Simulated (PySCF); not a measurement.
## Run report: CoOF, single-point calculation

CoOF, multiplicity 5, computed with UKS-based PBE0, Co def2-TZVP, O def2-TZVP, F def2-TZVP; non-relativistic Hamiltonian; density fitting (PySCF 2.14.0).

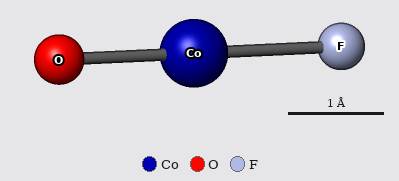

Fig. 1: The structure as given in the input (ball-and-stick view, seen at an oblique angle). Sticks mark near contacts. Bond lengths as drawn: Co–F 1.75 Å and Co–O 1.60 Å.

Summary:

- outcome: converged
- SCF energy: −1557.503167 hartree
- hardware: 4 threads of Arm Neoverse V1, 24 GiB of memory available, shared host
- wall time: 13 s (CPU time 41 s)
- peak memory: 0.42 GiB

Input:
```python
from pyscf import gto, scf, dft
mol = gto.M(atom='''
Co     0.000000     0.000000     0.000000
O      0.000000     0.000000    -1.600000
F      0.000000     0.000000     1.750000''',
    basis={'Co': 'def2-TZVP', 'O': 'def2-TZVP', 'F': 'def2-TZVP'},
    charge=0, spin=4)
mf = dft.UKS(mol, xc='PBE0')
mf.grids.atom_grid = (50, 194)
aux = {'Co': 'def2-universal-JKFIT', 'O': 'def2-universal-JKFIT', 'F': 'def2-universal-JKFIT'}
mf = mf.density_fit(auxbasis=aux)
mf.conv_tol = 1e-08
mf.diis_space = 10
mf.max_cycle = 60
mf.init_guess = 'minao'
mf.verbose = 4
mf.kernel()
```

The script is an equivalent of the set-up of the self-consistent field. The run itself was carried out by a driver, which started from the orbitals of the step before it where there was one and computed the further properties.

Launched with:
```bash
OMP_NUM_THREADS=4 python axn.py task.json out
```

The program's output:
```
init E= -1556.48895476468
  beta  nocc = 20  HOMO = 0.00844061693886999  LUMO = 0.196251995215467
cycle= 1 E= -1541.19773602243  delta_E= 15.3  |g|= 5.68  |ddm|= 15.3
  alpha nocc = 24  HOMO = -1.08395785287512  LUMO = -1.01217915535553
  beta  nocc = 20  HOMO = -1.68319499288405  LUMO = -1.46630448125767
cycle= 2 E= -1489.64404505434  delta_E= 51.6  |g|= 13.8  |ddm|= 17.8
  alpha nocc = 24  HOMO = -0.735197181542631  LUMO = -0.603135570427177
  beta  nocc = 20  HOMO = -0.980309454225776  LUMO = -0.97002975826209
cycle= 3 E= -1538.40337358172  delta_E= -48.8  |g|= 8.73  |ddm|= 7.46
  alpha nocc = 24  HOMO = -0.512805541424074  LUMO = -0.351758832502469
cycle= 4 E= -1537.03507400341  delta_E= 1.37  |g|=  7.6  |ddm|= 2.64
  alpha nocc = 24  HOMO = -0.489128119333732  LUMO = -0.325435706046922
  beta  nocc = 20  HOMO = -1.0002394223913  LUMO = -0.942896397088717
cycle= 5 E= -1543.63545229304  delta_E= -6.6  |g|= 6.79  |ddm|= 2.55
  alpha nocc = 24  HOMO = -0.681943610887136  LUMO = -0.22301078759206
  beta  nocc = 20  HOMO = -0.832433036210791  LUMO = -0.795447969454838
cycle= 6 E= -1550.45829103431  delta_E= -6.82  |g|= 4.95  |ddm|= 3.64
  alpha nocc = 24  HOMO = -0.441978450983746  LUMO = -0.135275042981277
  beta  nocc = 20  HOMO = -0.564839301082836  LUMO = -0.514503121170097
cycle= 7 E= -1553.83224109866  delta_E= -3.37  |g|= 3.76  |ddm|= 1.28
  alpha nocc = 24  HOMO = -0.517997144409057  LUMO = -0.0983875036662667
  beta  nocc = 20  HOMO = -0.50406884721375  LUMO = -0.390008815692951
  HOMO = -0.504068847214  LUMO = -0.390008815693  gap/eV = 3.10373
cycle= 8 E= -1554.9658429999  delta_E= -1.13  |g|= 3.14  |ddm|= 0.379
  alpha nocc = 24  HOMO = -0.487781080072989  LUMO = -0.0667263203891437
  beta  nocc = 20  HOMO = -0.5185154101008  LUMO = -0.387728604915602
  HOMO = -0.487781080073  LUMO = -0.387728604916  gap/eV = 2.72257
cycle= 9 E= -1556.20326253198  delta_E= -1.24  |g|= 2.28  |ddm|= 0.468
  alpha nocc = 24  HOMO = -0.343513368323596  LUMO = -0.0076200971149305
  beta  nocc = 20  HOMO = -0.394433860841234  LUMO = -0.274716278649741
  HOMO = -0.343513368324  LUMO = -0.27471627865  gap/eV = 1.87206
cycle= 10 E= -1556.2392528072  delta_E= -0.036  |g|= 2.14  |ddm|= 0.426
  alpha nocc = 24  HOMO = -0.31101008063687  LUMO = -0.0284087235467183
  beta  nocc = 20  HOMO = -0.422801299933764  LUMO = -0.393410165659722
cycle= 11 E= -1556.7229202396  delta_E= -0.484  |g|= 1.59  |ddm|= 0.61
  alpha nocc = 24  HOMO = -0.198644949761728  LUMO = 0.123513647091155
cycle= 12 E= -1556.87520162847  delta_E= -0.152  |g|= 1.59  |ddm|= 1.06
  alpha nocc = 24  HOMO = -0.304217014630327  LUMO = 0.0339107975934425
  beta  nocc = 20  HOMO = -0.279234943282192  LUMO = -0.221065615560669
  HOMO = -0.279234943282  LUMO = -0.221065615561  gap/eV = 1.58287
cycle= 13 E= -1557.47545052307  delta_E= -0.6  |g|= 0.268  |ddm|= 0.488
  alpha nocc = 24  HOMO = -0.339751421497617  LUMO = 0.0262136716445411
  beta  nocc = 20  HOMO = -0.343975836295409  LUMO = -0.151233137766408
  HOMO = -0.339751421498  LUMO = -0.151233137766  gap/eV = 5.12984
cycle= 14 E= -1557.50204076822  delta_E= -0.0266  |g|= 0.0368  |ddm|= 0.147
  alpha nocc = 24  HOMO = -0.347401901248817  LUMO = 0.0249662938775899
  beta  nocc = 20  HOMO = -0.346039090913961  LUMO = -0.155074704761213
  HOMO = -0.346039090914  LUMO = -0.155074704761  gap/eV = 5.19641
cycle= 15 E= -1557.50294329602  delta_E= -0.000903  |g|= 0.0173  |ddm|= 0.0479
  alpha nocc = 24  HOMO = -0.346641252704649  LUMO = 0.0242614256762224
  beta  nocc = 20  HOMO = -0.345554595590118  LUMO = -0.155761029218069
  HOMO = -0.34555459559  LUMO = -0.155761029218  gap/eV = 5.16455
cycle= 16 E= -1557.50308473053  delta_E= -0.000141  |g|= 0.00989  |ddm|= 0.0128
  alpha nocc = 24  HOMO = -0.345827410548817  LUMO = 0.0238405087830529
  beta  nocc = 20  HOMO = -0.345271648699191  LUMO = -0.156493682178812
  HOMO = -0.345271648699  LUMO = -0.156493682179  gap/eV = 5.13691
cycle= 17 E= -1557.50313436246  delta_E= -4.96e-05  |g|= 0.00369  |ddm|= 0.00872
  alpha nocc = 24  HOMO = -0.34625567840964  LUMO = 0.0235500054869462
  beta  nocc = 20  HOMO = -0.345663235508261  LUMO = -0.157018150198744
  HOMO = -0.345663235508  LUMO = -0.157018150199  gap/eV = 5.13329
cycle= 18 E= -1557.50314576603  delta_E= -1.14e-05  |g|= 0.00316  |ddm|= 0.00446
  alpha nocc = 24  HOMO = -0.346281584049874  LUMO = 0.0232420301042779
  beta  nocc = 20  HOMO = -0.345834701964659  LUMO = -0.157558882932724
  HOMO = -0.345834701965  LUMO = -0.157558882933  gap/eV = 5.12325
cycle= 19 E= -1557.50315529711  delta_E= -9.53e-06  |g|= 0.000764  |ddm|= 0.00492
  alpha nocc = 24  HOMO = -0.346284228777055  LUMO = 0.0231204902566304
  beta  nocc = 20  HOMO = -0.345882541174042  LUMO = -0.157743884008019
  HOMO = -0.345882541174  LUMO = -0.157743884008  gap/eV = 5.11951
cycle= 20 E= -1557.50315840286  delta_E= -3.11e-06  |g|= 0.000562  |ddm|= 0.00337
  alpha nocc = 24  HOMO = -0.346343442556904  LUMO = 0.0230669246545716
  beta  nocc = 20  HOMO = -0.345931855960231  LUMO = -0.157821265925377
  HOMO = -0.34593185596  LUMO = -0.157821265925  gap/eV = 5.11875
cycle= 21 E= -1557.50315978185  delta_E= -1.38e-06  |g|= 0.000609  |ddm|= 0.00245
  alpha nocc = 24  HOMO = -0.346412430230543  LUMO = 0.0230780655375682
  beta  nocc = 20  HOMO = -0.345952680592597  LUMO = -0.157805196001228
  HOMO = -0.345952680593  LUMO = -0.157805196001  gap/eV = 5.11975
cycle= 22 E= -1557.50316063374  delta_E= -8.52e-07  |g|= 0.000218  |ddm|= 0.00207
  alpha nocc = 24  HOMO = -0.34645759764168  LUMO = 0.0231028495997023
  beta  nocc = 20  HOMO = -0.345963748943501  LUMO = -0.157762797637377
  HOMO = -0.345963748944  LUMO = -0.157762797637  gap/eV = 5.12121
cycle= 23 E= -1557.50316098458  delta_E= -3.51e-07  |g|= 0.000103  |ddm|= 0.00159
  alpha nocc = 24  HOMO = -0.346466089398256  LUMO = 0.0231074516006942
  beta  nocc = 20  HOMO = -0.345967197689657  LUMO = -0.157757625453148
  HOMO = -0.34596719769  LUMO = -0.157757625453  gap/eV = 5.12144
cycle= 24 E= -1557.50316108522  delta_E= -1.01e-07  |g|= 0.000101  |ddm|= 0.000545
  alpha nocc = 24  HOMO = -0.346467922766707  LUMO = 0.0231124596896422
  beta  nocc = 20  HOMO = -0.345966484943296  LUMO = -0.157749434875045
  HOMO = -0.345966484943  LUMO = -0.157749434875  gap/eV = 5.12165
cycle= 25 E= -1557.50316114777  delta_E= -6.26e-08  |g|= 9.29e-05  |ddm|= 0.000325
  alpha nocc = 24  HOMO = -0.346467545801042  LUMO = 0.0231129036880873
  beta  nocc = 20  HOMO = -0.345966262013739  LUMO = -0.157748460414847
  HOMO = -0.345966262014  LUMO = -0.157748460415  gap/eV = 5.12167
cycle= 26 E= -1557.50316126539  delta_E= -1.18e-07  |g|= 9.27e-05  |ddm|= 0.0006
  alpha nocc = 24  HOMO = -0.346466733191897  LUMO = 0.0231107332377718
  beta  nocc = 20  HOMO = -0.345968495432669  LUMO = -0.157752493120295
  HOMO = -0.345968495433  LUMO = -0.15775249312  gap/eV = 5.12162
cycle= 27 E= -1557.5031621629  delta_E= -8.98e-07  |g|= 8.95e-05  |ddm|= 0.00476
  alpha nocc = 24  HOMO = -0.34646234121207  LUMO = 0.0231130628897702
  beta  nocc = 20  HOMO = -0.345966266387426  LUMO = -0.157751739774909
  HOMO = -0.345966266387  LUMO = -0.157751739775  gap/eV = 5.12158
cycle= 28 E= -1557.50316477179  delta_E= -2.61e-06  |g|= 0.000113  |ddm|= 0.0166
  alpha nocc = 24  HOMO = -0.346462605538219  LUMO = 0.0231138158909374
  beta  nocc = 20  HOMO = -0.345965719362179  LUMO = -0.157750585006776
  HOMO = -0.345965719362  LUMO = -0.157750585007  gap/eV = 5.12159
cycle= 29 E= -1557.50316474012  delta_E= 3.17e-08  |g|= 0.000105  |ddm|= 0.000244
  alpha nocc = 24  HOMO = -0.346469315095845  LUMO = 0.0231074460420118
  beta  nocc = 20  HOMO = -0.345972989857065  LUMO = -0.15776523167587
  HOMO = -0.345972989857  LUMO = -0.157765231676  gap/eV = 5.12139
cycle= 30 E= -1557.50316732685  delta_E= -2.59e-06  |g|= 0.000594  |ddm|= 0.036
  alpha nocc = 24  HOMO = -0.346465467765879  LUMO = 0.0231102585225216
  beta  nocc = 20  HOMO = -0.345967868829302  LUMO = -0.157759165461908
  HOMO = -0.345967868829  LUMO = -0.157759165462  gap/eV = 5.12142
cycle= 31 E= -1557.50316721559  delta_E= 1.11e-07  |g|= 0.000383  |ddm|= 0.00649
  alpha nocc = 24  HOMO = -0.346463677535267  LUMO = 0.0231104030600093
  beta  nocc = 20  HOMO = -0.345966324483604  LUMO = -0.157759402800957
  HOMO = -0.345966324484  LUMO = -0.157759402801  gap/eV = 5.12137
cycle= 32 E= -1557.50316731985  delta_E= -1.04e-07  |g|= 0.000381  |ddm|= 0.00333
  alpha nocc = 24  HOMO = -0.346463990302662  LUMO = 0.0231114190826816
  beta  nocc = 20  HOMO = -0.345965844567296  LUMO = -0.157757630769951
  HOMO = -0.345965844567  LUMO = -0.15775763077  gap/eV = 5.12141
cycle= 33 E= -1557.50316729614  delta_E= 2.37e-08  |g|= 0.000176  |ddm|= 0.00198
  alpha nocc = 24  HOMO = -0.34646352097957  LUMO = 0.0231141795309782
  beta  nocc = 20  HOMO = -0.345965394865493  LUMO = -0.157755674727039
  HOMO = -0.345965394865  LUMO = -0.157755674727  gap/eV = 5.12145
cycle= 34 E= -1557.50316744538  delta_E= -1.49e-07  |g|= 0.000248  |ddm|= 0.0111
  alpha nocc = 24  HOMO = -0.346466065092553  LUMO = 0.0231155611891154
  beta  nocc = 20  HOMO = -0.345965605527988  LUMO = -0.15775355670512
  HOMO = -0.345965605528  LUMO = -0.157753556705  gap/eV = 5.12151
cycle= 35 E= -1557.50316746584  delta_E= -2.05e-08  |g|= 3.77e-05  |ddm|= 0.00185
  alpha nocc = 24  HOMO = -0.346466392312416  LUMO = 0.0231158262390352
  beta  nocc = 20  HOMO = -0.345965595593279  LUMO = -0.157753317170834
  HOMO = -0.345965595593  LUMO = -0.157753317171  gap/eV = 5.12152
cycle= 36 E= -1557.50316746664  delta_E= -8e-10  |g|= 1.34e-05  |ddm|= 0.000526
  alpha nocc = 24  HOMO = -0.34646551768523  LUMO = 0.0231167427899592
  beta  nocc = 20  HOMO = -0.345964775850492  LUMO = -0.157751823040322
  HOMO = -0.34596477585  LUMO = -0.15775182304  gap/eV = 5.12154
```

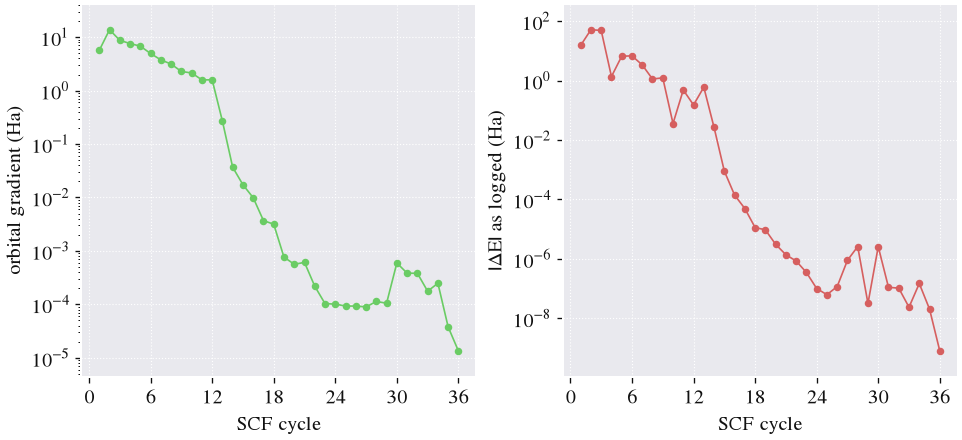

Fig. 2: Convergence of the self-consistent field: orbital gradient and size of the energy change against the SCF cycle. The residual falls unevenly and jumps up by a factor of two or more 2 times on the way down.

```
Extra cycle  E= -1557.50316746657  delta_E= 7.39e-11  |g|= 2.48e-05  |ddm|= 1e-05
converged SCF energy = -1557.50316746657  <S^2> = 6.019832  2S+1 = 5.0079265
```
